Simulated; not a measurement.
**NaMgBr3 (model cell, started as cubic perovskite with Mg in the octahedra): a soft mode frozen in**

Which phase does NaMgBr3 (model cell, started as cubic perovskite with Mg in the octahedra) fall into along its unstable mode, and how much energy does it gain?

Calculated with an electronic-structure code; DFT PBE, scalar-relativistic, plane waves, PAW.

The structure was built from a prototype and need not be the compound's stable phase.

## Step 1: The structure

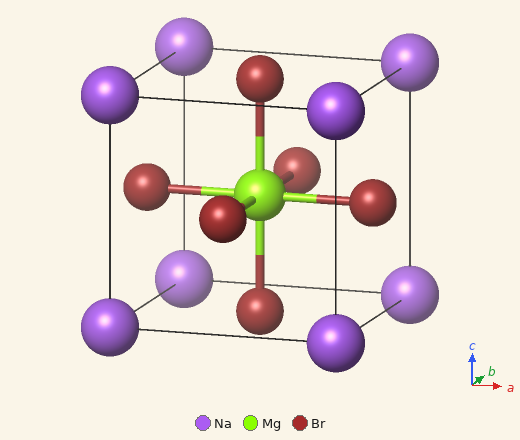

The cell as given, slightly off an axis (sodium purple, magnesium green, bromine red). Some periodic images of atoms are drawn too.

## Step 2: The dispersion

The cell comes from relaxations at this level that are not shown. Stability and thermal properties need the whole zone. Linear response on a 2×2×2 q mesh gives force constants as far as a supercell of that size would, and the tensors from the zone-centre run are typed in so that the long-range dipole term is interpolated apart.

Input file input.yaml:

```yaml
crystal:
  lattice:
    - [5.3131069714, 0.0, 0.0]
    - [0.0, 5.3131069714, 0.0]
    - [0.0, 0.0, 5.3131069714]
  atoms:
    - { symbol: Na, position: [0.0, 0.0, 0.0] }
    - { symbol: Mg, position: [0.5, 0.5, 0.5] }
    - { symbol: Br, position: [0.5, 0.5, 0.0] }
    - { symbol: Br, position: [0.5, 0.0, 0.5] }
    - { symbol: Br, position: [0.0, 0.5, 0.5] }
kpoints:
  mp_grid: { grid: [4, 4, 4] }
hamiltonian:
  xc: pbe
scf:
  occupations: { method: fixed }
output:
  eigenvalues: true
phonons:
  method: dfpt
  qmesh: [2, 2, 2]
  temperatures: { t_max: 1000, t_step: 50 }
  qpath:
    path:
      - [[0.0, 0.0, 0.0], [0.0, 0.5, 0.0], [0.5, 0.5, 0.0], [0.0, 0.0, 0.0], [0.5, 0.5, 0.5], [0.0, 0.5, 0.0]]
      - [[0.5, 0.5, 0.5], [0.5, 0.5, 0.0]]
    npoints: 10
  non_analytic_term:
    high_frequency_dielectric_tensor: [[3.1543, 0.0, 0.0], [0.0, 3.1543, 0.0], [0.0, 0.0, 3.1543]]
    born_effective_charges:
      - { species: Na, tensor: [[1.3661, 0.0, 0.0], [0.0, 1.3661, 0.0], [0.0, 0.0, 1.3661]] }
      - { species: Mg, tensor: [[2.4355, 0.0, 0.0], [0.0, 2.4355, 0.0], [0.0, 0.0, 2.4355]] }
      - { species: Br, tensor: [[-0.8514, 0.0, 0.0], [0.0, -0.8514, 0.0], [0.0, 0.0, -2.0989]] }
      - { species: Br, tensor: [[-0.8514, 0.0, 0.0], [0.0, -2.0989, 0.0], [0.0, 0.0, -0.8514]] }
      - { species: Br, tensor: [[-2.0989, 0.0, 0.0], [0.0, -0.8514, 0.0], [0.0, 0.0, -0.8514]] }
    source: "zone-centre run at this cell"
```

Run with:

```bash
$ dft run input.yaml --threads 4 --pin off --max-ram 14336MiB --backend cpu --events-out ev --progress --plain --runs-dir out
```

Numbers of over 12 decimals in the logs are rounded to 6 here.

The log of the run:

```text
Engine: dft, aarch64-unknown-linux-gnu
Pseudopotentials: kind: paw
Pseudopotential: Na, paw, valence charge 9, recommended cutoff 420 eV (normal), Na.paw
Pseudopotential: Mg, paw, valence charge 10, recommended cutoff 420 eV (normal), Mg.paw
Pseudopotential: Br, paw, valence charge 7, recommended cutoff 420 eV (normal), Br.paw
Functional definition: PBE
  parameter kappa = 0.804
  parameter beta = 0.066725
  exchange = pbe_x(kappa = kappa, mu = beta*pi^2/3)
  correlation = pbe_c(beta = beta)
Crystal: 5 atoms, lattice volume = 149.984 Å³
Basis set: ecut = 420 eV, 2945 PW (Γ), exchange–correlation on 72×72×72 points (8 copies of the dense FFT grid, shifted against one another)
Bands: 25, of which v1, the nominal top of the filled ones, is band 20 counted from 1 (19 counted from 0)
Symmetry: 48 space group operations
k-points: 10 of 64
Non-local potential: Na, projectors of the file, l = 0: 3, l = 1: 2, l = 2: 1
Non-local potential: Mg, projectors of the file, l = 0: 3, l = 1: 2, l = 2: 1
Non-local potential: Br, projectors of the file, l = 0: 2, l = 1: 2, l = 2: 2
PAW form: soft (Blöchl's): semilocal exchange-correlation on the pseudo side does not see the compensation charge
PAW one-centre angular grid: Na, 110 points (default); XC on 64 Gauss nodes
PAW one-centre angular grid: Mg, 110 points (default); XC on 64 Gauss nodes
PAW one-centre angular grid: Br, 110 points (default); XC on 64 Gauss nodes
Initial density: superposition of atomic densities (neutral atoms: chi_scale 0, normalization atom), corrected by the library's trained network
Initial wavefunctions: pseudopotential atomic-orbital guess
Functional: x = pbe(κ = 0.804, μ = 0.219515), c = pbe(β = 0.066725)
SCF iter   1: F=—  HF=-11766.626827 eV  |F-HF|=—  |Δ(HF+E_count)|=         —  Δρ=5.11e-4  dr2=9.98e-4  ethr=1.77e-3  ⟨swp⟩=6.9  Hψ=1131  notcnv=0  defer=26
preconditioner: auto → Resta (q_TF=auto, 2.189 Å⁻¹)  ε∞=2.9  [insulator: Δε(μ)=2.756 eV  Ē_g=10.680 eV  n_scr=26 (ndim 8)  ℏωp=14.9 eV  f_vac=0.116  ε∞_Penn≈2.9]
SCF iter   2: F=—  HF=-11766.626426 eV  |F-HF|=—  |Δ(HF+E_count)|=   4.01e-4  Δρ=2.58e-4  dr2=3.36e-4  ethr=2.50e-6  ⟨swp⟩=2.5  Hψ=568  notcnv=0  defer=29
SCF iter   3: F=—  HF=-11766.626444 eV  |F-HF|=—  |Δ(HF+E_count)|=   1.76e-5  Δρ=9.84e-5  dr2=2.93e-5  ethr=8.41e-7  ⟨swp⟩=2.0  Hψ=353  notcnv=0  defer=26
SCF iter   4: F=—  HF=-11766.626444 eV  |F-HF|=—  |Δ(HF+E_count)|=   1.59e-8  Δρ=2.82e-5  dr2=2.56e-6  ethr=7.32e-8  ⟨swp⟩=2.5  Hψ=393  notcnv=0  defer=23
SCF iter   5: F=—  HF=-11766.626440 eV  |F-HF|=—  |Δ(HF+E_count)|=   3.89e-6  Δρ=9.44e-6  dr2=1.15e-7  ethr=6.40e-9  ⟨swp⟩=2.0  Hψ=430  notcnv=0  defer=22
SCF iter   6: F=—  HF=-11766.626440 eV  |F-HF|=—  |Δ(HF+E_count)|=   5.56e-8  Δρ=3.67e-6  dr2=1.47e-8  ethr=2.87e-10  ⟨swp⟩=2.0  Hψ=396  notcnv=0  defer=22
SCF iter   7: F=—  HF=-11766.626440 eV  |F-HF|=—  |Δ(HF+E_count)|=   1.04e-8  Δρ=6.50e-7  dr2=7.32e-10  ethr=3.68e-11  ⟨swp⟩=2.0  Hψ=424  notcnv=0  defer=22
SCF iter   8: F=—  HF=-11766.626440 eV  |F-HF|=—  |Δ(HF+E_count)|=  4.91e-10  Δρ=2.03e-7  dr2=4.66e-11  ethr=1.83e-12  ⟨swp⟩=2.0  Hψ=440  notcnv=0  defer=22
SCF iter   9: F=-11766.626440 eV  HF=-11766.626440 eV  |F-HF|=7.28e-12  |Δ(HF+E_count)|=  1.46e-11  Δρ=5.48e-8  dr2=4.84e-12  ethr=1.00e-12  ⟨swp⟩=13.7  Hψ=1645  notcnv=0
SCF 1 converged in 9 iterations: F = -11766.626440 eV  dr2 = 4.84e-12
  greatest PAW one-centre occupation: 1.000 electrons in one spin orbital (limit 2), on the Mg atom at site 1 (counted from 0), in its partial waves of l = 0
NSCF: frozen V_eff on 10 k-points
NSCF: frozen V_eff on 27 k-points
DFPT response loops at q = (0, 0, 0) (fractional): preconditioner auto → none (the input reference at scf.mixing.eps_inf says where Resta's filter doesn't serve); β = 0.50; Broyden in place of MSR1
NSCF: frozen V_eff on 54 k-points
DFPT response loops at q = (0, 0, -0.5) (fractional): preconditioner auto → Resta (q_TF=auto, 2.189 Å⁻¹)  ε∞=4.7 (no band partly filled); β = 1.00, the filter's whole step (`scf.mixing.beta` (0.50) is not read by the response loops at its default; to damp them type it under 1.00, their step now; it binds the ground state too); Broyden in place of MSR1
NSCF: frozen V_eff on 54 k-points
DFPT response loops at q = (0, -0.5, -0.5) (fractional): mixed as the last ones told, above
NSCF: frozen V_eff on 54 k-points
DFPT response loops at q = (-0.5, -0.5, -0.5) (fractional): mixed as the last ones told, above
SCF converged after 9 iterations
Free energy (F): -11766.626440 eV
Harris-Foulkes:  -11766.626440 eV  (|F-HF|=7.28e-12)
Internal energy: -11766.626440 eV  (E = F + TS)
E sigma→0 (E₀):  -11766.626440 eV
Fermi energy:    1.941206 eV
--- Per-component energies (eV) ---
  E_band       = -676.560615
  E_kinetic    = 598.399412
  E_local      = -3978.789365  (includes V_loc(G=0)·N_el)
  E_nonlocal   = 420.965013
  E_hartree    = 1393.316399
  E_xc         = -862.761505
  E_vxc        = -399.799130  (∫ρ·V_xc dr)
  E_paw        = -7295.980245  (= ΣΔE_a)
  E_vpaw       = -103.969299  (= ΣTr[D̂ρ^β])
  E_aug_tail   = 0.000007  (compensation charges beyond the density's cutoff)
  E_ewald      = -2041.776156
  E_smearing   = -0.000000  (= −TS)
  E_closure    = 0.000000  (closes the sum)
  Σ components = -11766.626440   (vs F -11766.626440, Δ=0.00e0)
--- Band table (eV; the first three rows and the last of 10) ---
  k-point 0: bands = [... 16 lower, 1.1466, 1.4161, 1.4161, 1.4161, 4.6935, 5.1501, 8.9902, 8.9902, ... 1 higher]
  k-point 1: bands = [... 16 lower, 0.9565, 1.0370, 1.3383, 1.3383, 5.6229, 5.8479, 8.6408, 9.1949, ... 1 higher]
  k-point 2: bands = [... 16 lower, 0.6811, 0.9338, 1.3236, 1.3236, 6.9325, 6.9746, 7.5070, 9.4786, ... 1 higher]
  k-point 9: bands = [... 16 lower, 0.8385, 1.9412, 1.9412, 1.9412, 5.8272, 7.7971, 7.7971, 7.7971, ... 1 higher]
--- Phonons (Γ-DFPT): 4 representative perturbations + reference (Σ response iterations 12) ---
  ASR residual: 1.288e-4 → 0.000e0 eV/Å²; symmetrization residual: 4.860e-6 eV/Å²
  ASR residual per site (eV/Å²): 1.73e-5 1.29e-4 3.87e-5 3.87e-5 3.87e-5
  Γ frequencies (cm⁻¹): -78.87 -78.87 -78.87 0.00 0.00 0.00 24.95 24.95 24.95 84.53 84.53 84.53 202.97 202.97 202.97
--- Phonons (arbitrary-q DFPT): 4 irreducible q on the 2×2×2 mesh ---
  q = [0.0000, 0.0000, 0.0000] (star 1, of the zone-centre solve; hermiticity 1.80e-6, symmetrization 9.17e-13): -78.87 -78.87 -78.87 -0.00 0.00 0.00 24.95 24.95 24.95 84.53 84.53 84.53 202.97 202.97 202.97
  q = [0.0000, 0.0000, -0.5000] (star 3, 9 solved perturbations in 216 linear systems a pass and spin channel, the states on 27 of 64 k-point pairs; hermiticity 9.58e-7, symmetrization 2.01e-8): -73.21 -73.21 11.53 11.53 31.69 50.15 50.15 56.88 63.02 86.34 86.34 163.87 202.29 202.29 240.36
  q = [0.0000, -0.5000, -0.5000] (star 3, 9 solved perturbations in 216 linear systems a pass and spin channel, the states on 27 of 64 k-point pairs; hermiticity 1.30e-6, symmetrization 6.65e-8): -67.92 -67.92 -64.86 -57.80 42.80 42.80 62.43 62.43 82.63 91.86 105.48 173.01 201.78 248.59 248.59
  q = [-0.5000, -0.5000, -0.5000] (star 1, 4 solved perturbations in 81 linear systems a pass and spin channel, the states on 27 of 64 k-point pairs; hermiticity 1.06e-6, symmetrization 2.06e-8): -74.35 -74.35 -74.35 -58.02 -58.02 -58.02 86.27 86.27 86.27 103.91 103.91 185.17 253.31 253.31 253.31
  sum rule: each row above includes the acoustic sum rule's correction from the zone centre's row sums; it moved no ω² by more than (1.20 cm⁻¹)²
  mesh force constants: q→R imaginary residual 4.19e-18; ASR residual 1.288e-4 → 0.000e0 eV/Å²; symmetrization residual 7.105e-15 eV/Å²
  interpolated dispersion: 63 rows × 15 modes
  density of states and harmonic sums: on the 12×12×12 q-mesh, interpolated from the force constants of a 2×2×2 supercell (with the dipole–dipole term of supplied tensors)
  largest difference from the sums on the solved wave vectors: F 2.24e-1 eV, S 2.87e-4 and C_V 6.90e-5 eV/K
  zero-point energy: 0.078925 eV/cell   skipped modes (ω ≤ 0): 369, of them read as no rigid motion or as one in doubt: 366 (4.482e0 modes/cell left out, lowest -78.87 cm⁻¹)   left out of the sums: 2.99e-1 of the cell's modes: C_V's classical limit lies that fraction below 3 k_B per atom; for a crystal, a wire or a layer, F and S can be off by more, and a phonons.interpolated_qmesh denser along its periods is the remedy for the sampling
```

It took 47 s on 4 threads of Arm Neoverse V2, shared host; peak memory 0.68 GiB; 3 min of CPU time.

A gap read on the k-mesh alone can miss the band edges.

This step gave:

```
gap on the k-mesh                                       : 2.752 eV
volume per atom                                         : 30.00 Å³
sum-rule residual before enforcement                    : 1.29e-4 eV/Å²
lowest frequency on the path                            : -78.87 cm⁻¹
point group                                             : m-3m
highest frequency on the path or at a solved wavevector : 272.3 cm⁻¹
highest optical mode at the zone centre (no LO-TO term) : 203.0 cm⁻¹
lowest optical zone-centre mode                         : -78.87 cm⁻¹
lowest mode on the q mesh (acoustic modes at Γ apart)   : -78.87 cm⁻¹
```

Frequencies (cm⁻¹) solved at each irreducible wavevector; negative means imaginary. Frequencies by wavevector, by row:

| q in reciprocal lattice units | star | mode 1 | mode 2 | mode 3 | mode 4 | mode 13 | mode 14 | mode 15 |
| --- | --- | --- | --- | --- | --- | --- | --- | --- |
| 0 0 0 | 1 | -78.9 | -78.9 | -78.9 | 0 | 203 | 203 | 203 |
| 0 0 -0.5 | 3 | -73.2 | -73.2 | 11.5 | 11.5 | 202.3 | 202.3 | 240.4 |
| 0 -0.5 -0.5 | 3 | -67.9 | -67.9 | -64.9 | -57.8 | 201.8 | 248.6 | 248.6 |
| -0.5 -0.5 -0.5 | 1 | -74.3 | -74.3 | -74.3 | -58 | 253.3 | 253.3 | 253.3 |

Interpolated from a 2×2×2 q mesh, with the LO-TO term (at Γ the limit along the path; where Γ stands inside the path, tables give the limit on arrival). The phonon branches at the labelled points (cm⁻¹):

| point | branch 1 | branch 2 | branch 3 | branch 4 | branch 12 | branch 13 | branch 14 | branch 15 |
| --- | --- | --- | --- | --- | --- | --- | --- | --- |
| Γ | -79 | -79 | -21 | 0 | 99 | 203 | 203 | 272 |
| X | -73 | -73 | 12 | 12 | 164 | 202 | 202 | 240 |
| M | -68 | -68 | -65 | -58 | 173 | 202 | 249 | 249 |
| Γ | -79 | -79 | -21 | 0 | 99 | 203 | 203 | 272 |
| R | -74 | -74 | -74 | -58 | 185 | 253 | 253 | 253 |
| X | -73 | -73 | 12 | 12 | 164 | 202 | 202 | 240 |
| jump to R | -74 | -74 | -74 | -58 | 185 | 253 | 253 | 253 |
| M | -68 | -68 | -65 | -58 | 173 | 202 | 249 | 249 |

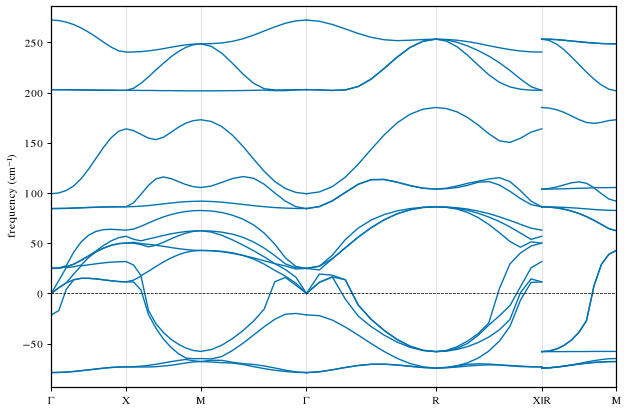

Phonon branches along the path.

Symmetry leaves 4 wavevectors to solve. The lowest mode among them, the acoustic zeros apart, lies at Γ and is imaginary, 78.9i cm⁻¹, so the energy falls along it.

## Step 3: The mode frozen in, largest atomic shift 0 Å

The mode followed lies at q = (-0.5, -0.5, -0.5) with frequency 74.4i cm⁻¹ and is 3-fold degenerate, one of the unstable modes though not the softest. At small amplitude the distorted cell has space group no. 139 by a symmetry search on the positions. The undistorted cell that holds it gives the zero of energy on the same k mesh.

System of this step: NaMgBr3 (model cell, started as cubic perovskite with Mg in the octahedra). It takes space group Pm-3m (No. 221, cubic). Conventional cell: a = 5.313 Å, b = 5.313 Å, c = 5.313 Å, α = 90.00°, β = 90.00°, γ = 90.00°. Nearest to Na lie 12 Br at 3.76 Å. Nearest to Mg lie 6 Br at 2.66 Å. Br has 2 Mg at 2.66 Å and 4 Na at 3.76 Å nearest. Farther neighbours and most contacts between anions are not listed.

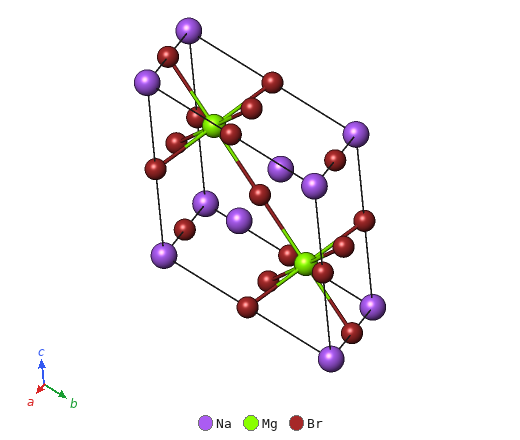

The cell of this step (sodium purple, magnesium green, bromine red). Some periodic images of atoms are drawn too.

Input file input.yaml:

```yaml
crystal:
  lattice:
    - [5.3131069714, 5.3131069714, 0.0]
    - [5.3131069714, 0.0, 5.3131069714]
    - [5.3131069714, 0.0, -5.3131069714]
  atoms:
    - { symbol: Na, position: [0.0, 0.0, 0.0] }
    - { symbol: Na, position: [0.0, 0.5, 0.5] }
    - { symbol: Mg, position: [0.5, 0.25, 0.75] }
    - { symbol: Mg, position: [0.5, 0.75, 0.25] }
    - { symbol: Br, position: [0.5, 0.5, 0.5] }
    - { symbol: Br, position: [0.5, 0.0, 0.0] }
    - { symbol: Br, position: [0.0, 0.0, 0.5] }
    - { symbol: Br, position: [0.0, 0.5, 0.0] }
    - { symbol: Br, position: [0.5, 0.0, 0.5] }
    - { symbol: Br, position: [0.5, 0.5, 0.0] }
kpoints:
  mp_grid: { grid: [4, 4, 4] }
hamiltonian:
  xc: pbe
scf:
  occupations: { method: gaussian, width: 0.02 }
output:
  forces: true
  stress: true
  eigenvalues: true
```

The log of the run:

```text
[...]
Crystal: 10 atoms, lattice volume = 299.969 Å³
Basis set: ecut = 420 eV, 5961 PW (Γ), exchange–correlation on 108×108×108 points (8 copies of the dense FFT grid, shifted against one another)
Bands: 50, of which v1, the nominal top of the filled ones, is band 40 counted from 1 (39 counted from 0)
Symmetry: 96 space group operations
[...]
k-points: 8 of 64
[...]
k-point 0: bands = [... 36 lower, 1.4160, 1.9411, 1.9411, 1.9411, 4.6935, 5.1501, 5.8272, 7.7971, ... 3 higher]
  k-point 1: bands = [... 36 lower, 1.4103, 1.7417, 1.7417, 1.8083, 5.4044, 5.6591, 6.2009, 7.5099, ... 3 higher]
  k-point 2: bands = [... 36 lower, 1.5162, 1.5162, 1.5162, 1.5162, 6.5287, 6.5287, 6.6774, 6.6774, ... 3 higher]
  k-point 7: bands = [... 36 lower, 1.1105, 1.1105, 1.5626, 1.5626, 7.0963, 7.0963, 7.4466, 7.4466, ... 3 higher]
[key lines of the parts left out:]
SCF converged after 6 iterations
Free energy (F): -23533.253121 eV
Fermi energy:    3.317378 eV
P = ⅓ Tr σ = 0.0058 GPa (0.058 kbar)
```

Elapsed: 1.5 s, on 4 threads; peak memory 0.7 GiB.

Numbers from this step:

```
pressure                         : 0.005766 GPa
energy from the undistorted cell : 0 meV/atom
```

At this level the gap is 2.75 eV on the k-mesh of the self-consistent run, which can miss the band edges.

## Step 4: The mode frozen in, largest atomic shift 0.6 Å

The atoms are moved along the unstable eigenvector, the largest shift by 0.6 Å, with the cell fixed.

Input file input.yaml:

```yaml
crystal:
  lattice:
    - [5.3131069714, 5.3131069714, 0.0]
    - [5.3131069714, 0.0, 5.3131069714]
    - [5.3131069714, 0.0, -5.3131069714]
  atoms:
    - { symbol: Na, position: [-0.112928274, 0.056464137, 0.056464137] }
    - { symbol: Na, position: [0.112928274, 0.443535863, 0.443535863] }
    - { symbol: Mg, position: [0.5, 0.25, 0.75] }
    - { symbol: Mg, position: [0.5, 0.75, 0.25] }
    - { symbol: Br, position: [0.5, 0.4940457322, 0.4940457322] }
    - { symbol: Br, position: [0.5, 0.0059542678, 0.0059542678] }
    - { symbol: Br, position: [0.0, 0.0, 0.5] }
    - { symbol: Br, position: [0.0, 0.5, 0.0] }
    - { symbol: Br, position: [0.5, 0.0059542678, 0.4940457322] }
    - { symbol: Br, position: [0.5, 0.4940457322, 0.0059542678] }
kpoints:
  mp_grid: { grid: [4, 4, 4] }
hamiltonian:
  xc: pbe
scf:
  occupations: { method: gaussian, width: 0.02 }
output:
  forces: true
  stress: true
  eigenvalues: true
```

The log of the run:

```text
[...]
Crystal: 10 atoms, lattice volume = 299.969 Å³
Basis set: ecut = 420 eV, 5961 PW (Γ), exchange–correlation on 108×108×108 points (8 copies of the dense FFT grid, shifted against one another)
Bands: 50, of which v1, the nominal top of the filled ones, is band 40 counted from 1 (39 counted from 0)
Symmetry: 16 space group operations
[...]
k-points: 13 of 64
[...]
k-point 0: bands = [... 36 lower, 1.3762, 1.7959, 1.9066, 1.9066, 4.6338, 5.3118, 6.0247, 7.7390, ... 3 higher]
  k-point 1: bands = [... 36 lower, 1.3726, 1.6157, 1.7106, 1.7601, 5.3469, 5.8062, 6.3884, 7.4546, ... 3 higher]
  k-point 2: bands = [... 36 lower, 1.4771, 1.4826, 1.4907, 1.4961, 6.4849, 6.6256, 6.7061, 6.7816, ... 3 higher]
  k-point 12: bands = [... 36 lower, 0.8461, 1.1785, 1.1785, 1.7844, 6.8718, 7.1226, 7.3318, 7.5079, ... 3 higher]
[key lines of the parts left out:]
SCF converged after 6 iterations
Free energy (F): -23533.390034 eV
Fermi energy:    3.270272 eV
P = ⅓ Tr σ = 0.2830 GPa (2.830 kbar)
```

The job ended after 2.2 s (4 threads; peak memory 0.75 GiB).

Numbers from this step:

```
pressure                         : 0.2830 GPa
gap on the k-mesh                : 2.727 eV
energy from the undistorted cell : -13.69 meV/atom
```

The energy, extrapolated to zero smearing, is -13.69 meV/atom against the undistorted cell.

The run ends at a pressure of 0.28 GPa, with forces up to 0.14 eV/Å.

## Step 5: Energy along the mode, all amplitudes (two of the runs are shown above)

An imaginary frequency means negative curvature, so the energy should fall and then rise again as anharmonic terms take over.

Numbers from this step:

| Quantity | Value |
| --- | --- |
| depth at the lowest point sampled | 13.69 meV/atom |
| largest atomic shift at that point | 0.6 Å |

Table of energy from the parent by largest atomic shift:

| largest atomic shift (Å) | energy from the parent (meV/atom) |
| --- | --- |
| 0.000 | 0 |
| 0.040 | -0.08 |
| 0.080 | -0.321 |
| 0.140 | -0.974 |
| 0.220 | -2.36 |
| 0.320 | -4.80 |
| 0.450 | -8.80 |
| 0.600 | -13.7 |

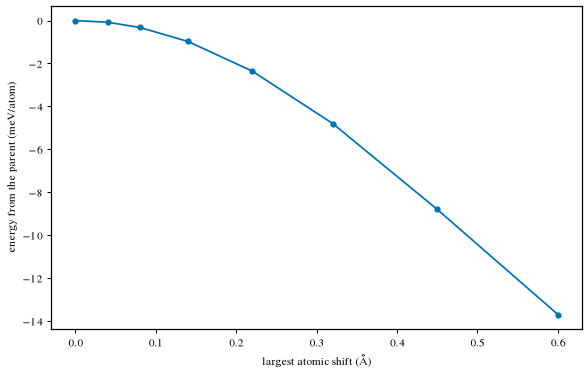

Energy from the parent, plotted against largest atomic shift.

Displacement at unit largest shift by atom:

| atom | x (Å) | y (Å) | z (Å) | size |
| --- | --- | --- | --- | --- |
| Na1 | 0.00 | -1.00 | 0.00 | 1.00 |
| Na2 | 0.00 | 1.00 | 0.00 | 1.00 |
| Mg3 | 0.00 | 0.00 | 0.00 | 0.00 |
| Mg4 | 0.00 | 0.00 | 0.00 | 0.00 |
| Br5 | -0.10 | 0.00 | 0.00 | 0.10 |
| Br6 | 0.10 | 0.00 | 0.00 | 0.10 |
| Br7 | 0.00 | 0.00 | 0.00 | 0.00 |
| Br8 | 0.00 | 0.00 | 0.00 | 0.00 |
| Br9 | 0.00 | 0.00 | 0.10 | 0.10 |
| Br10 | 0.00 | 0.00 | -0.10 | 0.10 |

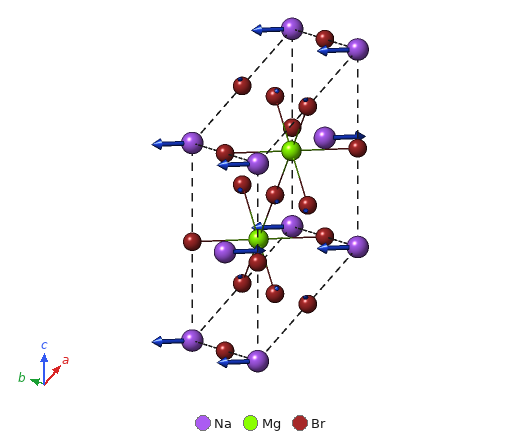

Displacement at unit largest shift as arrows, the longest 1 Å. Some periodic images of atoms are drawn too.

The lowest of the steps tried is the last one, at 0.6 Å, 13.7 meV/atom below the parent; the bottom of the well need not coincide with a step.

(Continued in part 2 of 3.)

[Logs are printed without paths, hosts, clocks, repeated set-up lines and the standing remarks that a program may print on its own settings, such as how far it seeks lower states.]

[Hosts, paths, dates, database ids (printed as entryN), source tags and the programs' standing remarks are cut or masked in the printed files.]
